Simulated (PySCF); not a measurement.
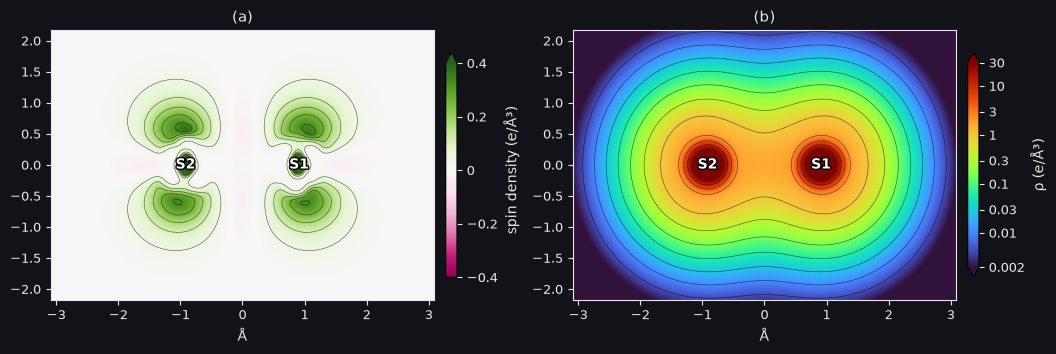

S$_{2}$ (SMILES S=[S+]) (charge +1, doublet). (a) spin density (α minus β); (b) electron density on a plane that holds the molecular axis.

Geometry: PBE0-D3(BJ)/ma-def2-SVP.

Level of theory: PySCF 2.14.0, density-fitted response routines, DFT single point, gas phase, functional PBE0.

```xyz
2

S     0.9189   -0.0206   -0.0005
S    -0.9079    0.0257   -0.0561
```

**Interpret the plot.**

Atoms in the plane: S. S–S (1.83 Å): ρ is about 1.5 e/Å³ halfway. The unpaired spin (1 electron) lies mostly on S1 (about 0.5) and S2 (about 0.5), in electrons by Hirshfeld's partition.

Run time: the PySCF run behind this (2 atoms in its input) needed 1.5 s of wall time on one thread of Arm Neoverse V1, with a peak memory of 0.46 GiB. The host was shared with other jobs, which can slow a run.
